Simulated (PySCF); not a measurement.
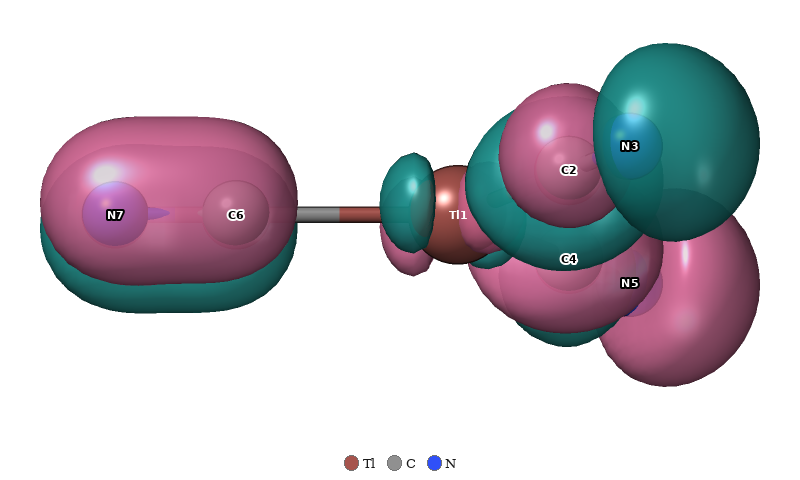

C₃N₃Tl. The HOMO at ±0.1 Å⁻³ᐟ² (teal and pink are the two phases), seen from one side.

Core potentials replace the inner electrons of Tl.

Method: RKS PBE0, Tl def2-SVP with ECP60, C def2-SVP, N def2-SVP; non-relativistic Hamiltonian with scalar-relativistic core potentials where named; density fitting (PySCF).

Input file:

```
mol = gto.M(atom='''
Tl     0.54310     0.00000    -0.00000
C     -0.52161     0.00000     1.84076
N     -1.10234     0.00000     2.84506
C     -0.52161    -0.00000    -1.84076
N     -1.10234    -0.00000    -2.84506
C      2.66923    -0.00000    -0.00000
N      3.82930    -0.00000    -0.00000''',
    basis={'Tl': 'def2-SVP', 'C': 'def2-SVP', 'N': 'def2-SVP'},
    ecp={'Tl': 'def2-SVP'},
    charge=0, spin=0)
mf = dft.RKS(mol, xc='PBE0')
mf.grids.atom_grid = (75, 302)  # f atoms: at least (60, 302), unpruned
mf = mf.density_fit()  # Tl def2-universal-JKFIT, C def2-universal-JKFIT, N def2-universal-JKFIT
mf.conv_tol = 1e-09; mf.max_cycle = 55
mf.kernel(dm0)
```

Launched as:

```sh
OMP_NUM_THREADS=2 python run.py
```

Question: Where does this orbital lie, and at what energy?

Answer: It lies mainly on N3 (about 20 %), N5 (about 20 %), N7 (about 20 %), C2 (about 10 %), C6 (about 10 %) and C4 (about 10 %); it is symmetric in the molecular plane (an in-plane orbital: σ, lone-pair or in-plane π type). It is one of a degenerate set, so its orientation is arbitrary. Its energy is −10.39 eV.

Cost: the PySCF run behind this (7 atoms in its input) needed 14 s of wall time on 2 threads of Arm Neoverse V1. The host was shared with other jobs, which can slow a run.
